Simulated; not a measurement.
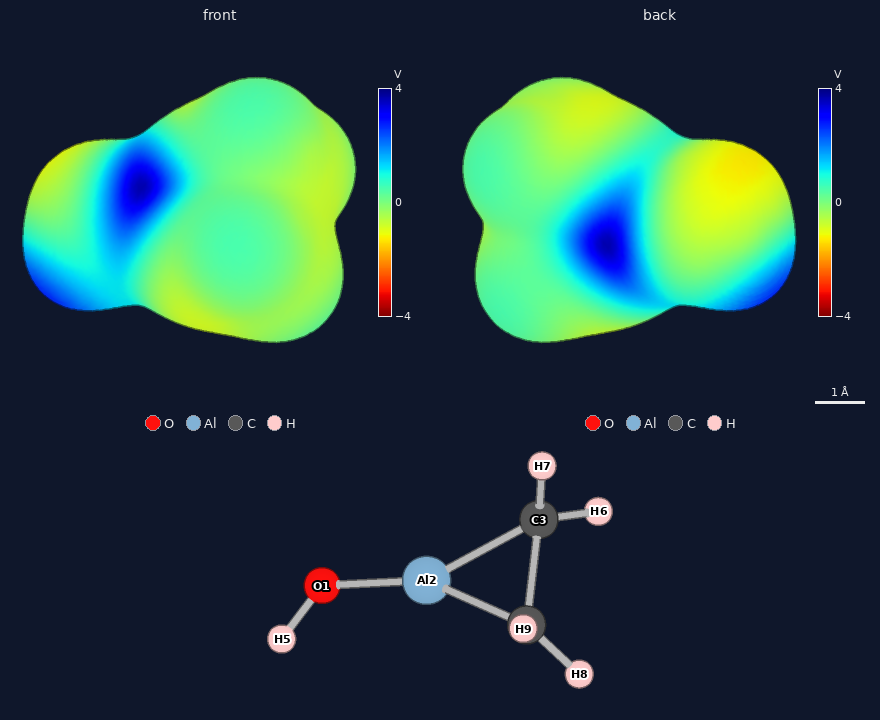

Figure. C2H5AlO (SMILES [OH][Al]1[CH2][CH2]1). The electrostatic potential painted on the density surface at 0.002 e/bohr³, seen from the front and from behind; the colour scale runs from red (negative) to blue (positive). The bare structure is drawn below in the same view.

Geometry: PBE0-D4/def2-TZVP.

All numbers below come from RKS PBE0-D4/def2-TZVPP.

The calculation's input:

```
crystal:
  periodic: [false, false, false]
  atoms:
    - {symbol: O, position_ang: [-0.446362, 1.463254, -2.087370]}
    - {symbol: Al, position_ang: [-0.117510, 0.519615, -0.728164]}
    - {symbol: C, position_ang: [1.005663, -0.111495, 0.649505]}
    - {symbol: C, position_ang: [-0.491950, -0.726277, 0.645547]}
    - {symbol: H, position_ang: [-1.289957, 1.472104, -2.536696]}
    - {symbol: H, position_ang: [1.785500, -0.854083, 0.486949]}
    - {symbol: H, position_ang: [1.237699, 0.471672, 1.539505]}
    - {symbol: H, position_ang: [-0.523985, -1.802259, 0.479122]}
    - {symbol: H, position_ang: [-1.070598, -0.478730, 1.534501]}
basis:
  gaussian: {orbitals: def2-TZVPP}
hamiltonian: {xc: pbe0, dispersion: d4}
output: {orbitals: {seedname: orbitals}}
```

Launched as:

```sh
dft run in.yaml --threads 2 --pin off --events-out ev --progress --plain --max-ram 4352MiB
```

> Describe the electrostatic potential map.

The most negative region (about −1.3 V, or −30 kcal/mol for a unit charge) lies over O1, the most positive (about +3.5 V, or +81 kcal/mol for a unit charge) over Al2. O1 is a likely acceptor of a hydrogen bond.

The PBE0-D4/def2-TZVPP single point behind this (9 atoms in its input) took 1.3 s of wall time on 2 threads of AMD EPYC 9R45. The host was shared, and the program was a development build.
